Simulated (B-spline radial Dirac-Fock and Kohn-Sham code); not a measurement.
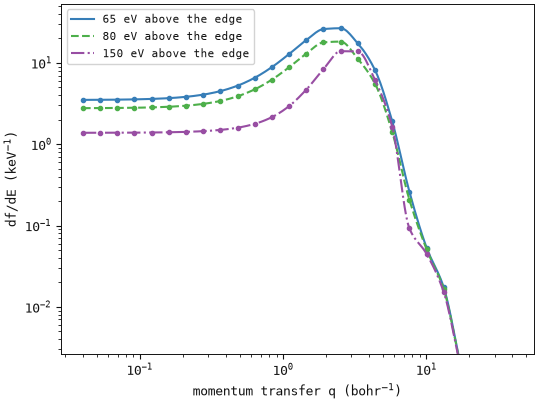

The generalised oscillator strength of one subshell against momentum transfer, at the energies in the key. Species: the moscovium atom, P3 (6p3/2) edge at 80.8 eV (a computed orbital energy). Computed with a B-spline radial atomic code: first Born approximation, a Dirac–Hartree–Slater potential with a Latter tail, continuum alone (no white lines).

> What is the optical limit 150 eV above the edge?

1.38 keV⁻¹.
